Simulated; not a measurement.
# Cl$_{2}$H$_{3}$O$_{2}$Si···H$_{3}$Si: what the fields show

Input

```
crystal:
  periodic: [false, false, false]
  atoms:
    - {symbol: Si, position_ang: [-0.322758, 0.290209, -0.836416]}
    - {symbol: Si, position_ang: [0.362643, -1.166468, 1.309691]}
    - {symbol: Cl, position_ang: [0.119017, -0.747310, -2.539887]}
    - {symbol: Cl, position_ang: [-2.168857, -0.667895, -0.334176]}
    - {symbol: O, position_ang: [-0.934217, 1.810422, -0.942637]}
    - {symbol: H, position_ang: [1.030001, 0.205894, 0.342250]}
    - {symbol: O, position_ang: [1.330718, 0.979858, -0.607119]}
    - {symbol: H, position_ang: [1.710376, -1.203543, 1.958423]}
    - {symbol: H, position_ang: [0.101931, -2.490927, 0.705563]}
    - {symbol: H, position_ang: [-0.638002, -0.792486, 2.334585]}
    - {symbol: H, position_ang: [-1.893444, 1.851048, -0.954403]}
    - {symbol: H, position_ang: [1.302593, 1.931298, -0.435873]}
basis:
  gaussian: {orbitals: def2-TZVPP}
hamiltonian: {xc: pbe0, dispersion: d4}
output: {orbitals: {seedname: orbitals}}
```

Command:

```sh
dft run in.yaml --threads 4 --pin off --events-out ev --progress --plain --max-ram 66560MiB --backend cuda --devices 0, --max-vram 37GiB
```

A transition-state structure; geometry: PBE0-D4/def2-TZVP.

Computed with RKS PBE0-D4/def2-TZVPP.

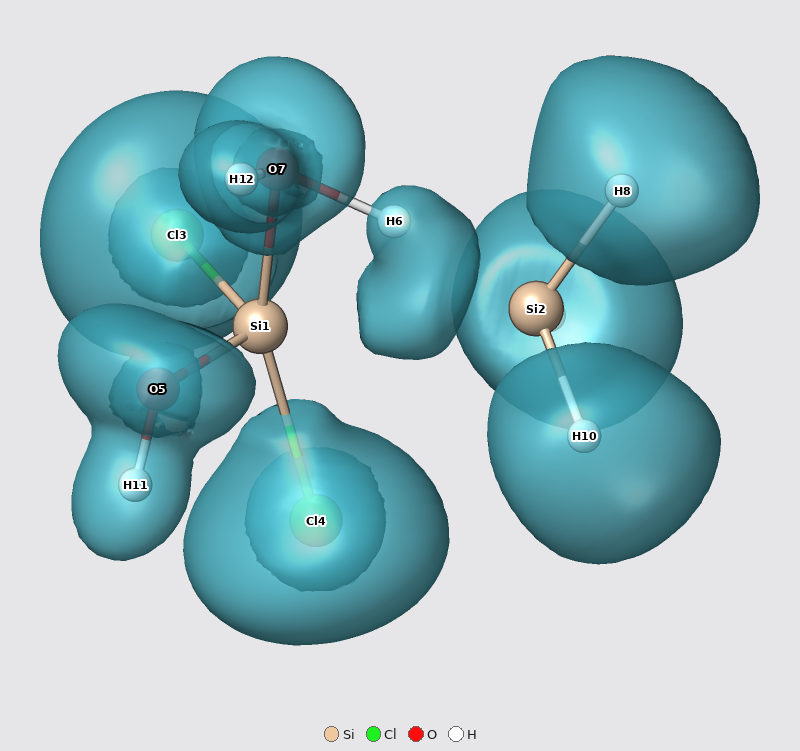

Figure 1. Isosurface of the ELF at 0.75 (cyan), seen at a tilt. Only the valence region is drawn (cores and ρ < 0.01 e/Å³ removed).

Q: Describe the localisation domains.

A: The ELF exceeds this value in three regions around hydrogen nuclei, two regions on Cl in which the atom's valence shell and bonds are merged, two joined regions spread over several atoms (H, O), in which their bonds and any lone pairs are merged and one joined region spread over several atoms (H, Si), in which their bonds and any lone pairs are merged. Along the contacts the grid gives the following. Si2···H6 (1.81 Å): the ELF climbs to about 1 towards the hydrogen, whose own shell it is. O7···H6 (1.26 Å): the ELF climbs to about 0.95 towards the hydrogen.

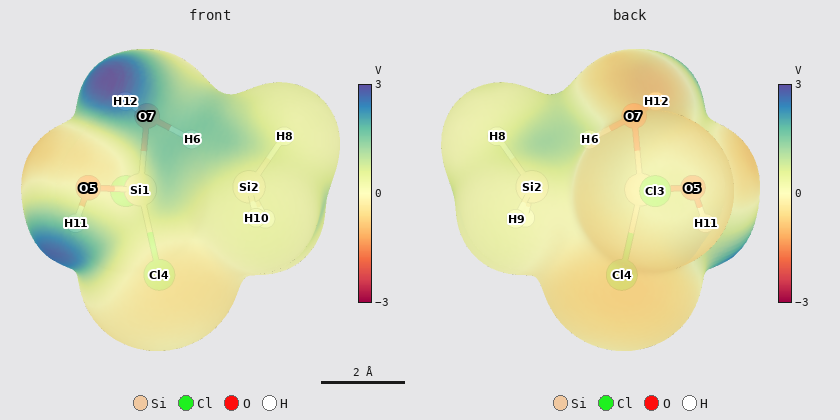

Figure 2. The electrostatic potential painted on the density surface at 0.002 e/bohr³, seen from the front and from behind; red is negative and blue positive.

Q: Describe the electrostatic potential map.

A: The most negative region (about −0.8 V) lies over O7, the most positive (about +2.9 V) over H12.

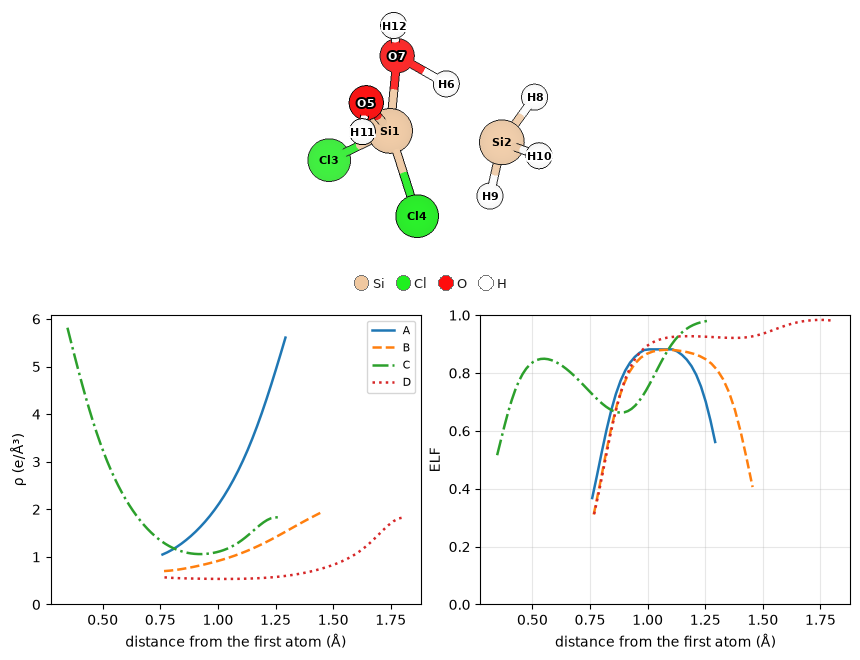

Figure 3. Electron density and electron localisation function along straight lines between neighbouring atoms. The curves leave out the atomic cores. The structure is drawn too.

Q: Which curve belongs to which contact (O–H, Si–Cl, Si–H and Si–O)? The first atom named is at distance zero.

A: Curve A: Si–O (1.64 Å): ρ at the midpoint is about 1.2 e/Å³; the ELF peaks at about 0.90 between the atoms: a polar covalent bond. Curve B: Si–Cl (2.04 Å): ρ at the midpoint is about 0.95 e/Å³; the ELF peaks at about 0.90 between the atoms (a shared but strongly polarised pair). Curve C: O7···H6 (1.26 Å): the density falls to about 1.1 e/Å³ on the way; the ELF climbs to about 0.95 towards the hydrogen. Curve D: Si2···H6 (1.81 Å): the density falls to about 0.54 e/Å³ on the way; the ELF climbs to about 1 towards the hydrogen.

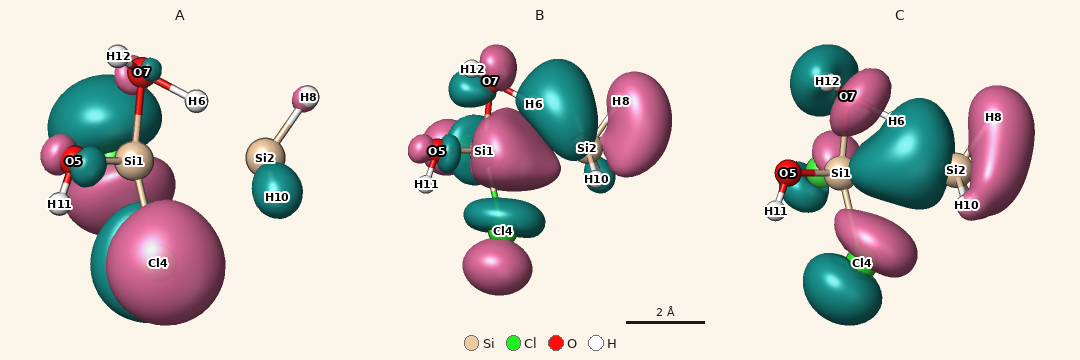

Figure 4. Three frontier orbitals at ±0.08 Å⁻³ᐟ² (teal and pink are the two phases), in no order.

Q: Which picture is the HOMO−1, the HOMO and the LUMO?

A: A is the HOMO−1 (−8.67 eV). It lies mainly on Cl4 (about 50 %) and Cl3 (about 40 %); largely a combination of lone pairs on Cl4 and Cl3. C is the HOMO (−7.69 eV). By Hirshfeld shares it lies mainly on Si2 (about 25 %), O7 (about 20 %), Cl4 (about 15 %), Si1 (about 10 %) and H6 (about 10 %). B is the LUMO (−1.20 eV). It lies mainly on Si1 (about 30 %), Si2 (about 20 %), Cl4 (about 15 %), H6 (about 10 %), Cl3 (about 10 %) and H8 (about 5 %).

Q: What is the HOMO–LUMO gap?

A: 6.49 eV between the orbital energies.

The PBE0-D4/def2-TZVPP run behind this (12 atoms in its input) took 3.2 s of wall time on one NVIDIA H100 GPU, with 4 threads of AMD EPYC 7R13. The host and GPU were shared with other jobs. The program was a development build.
